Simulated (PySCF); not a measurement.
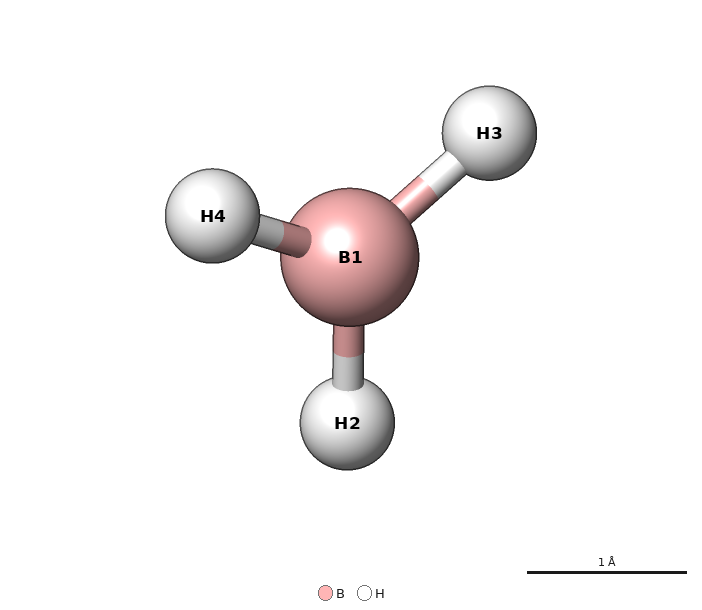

Atoms carry their numbers in the input. Computed geometry: PBE0-D4/def2-TZVP optimisation. No frequency run is at hand to confirm it as a minimum.

What is the geometry at B1?

B1 has 3 neighbours (H2 at 1.19, H3 at 1.19, H4 at 1.19 Å); the arrangement is trigonal planar.

Cost: the PBE0-D4/def2-TZVP relaxation behind this (4 atoms in its input) took 13 s of wall time on 4 threads of AMD EPYC. The host was shared with other jobs.
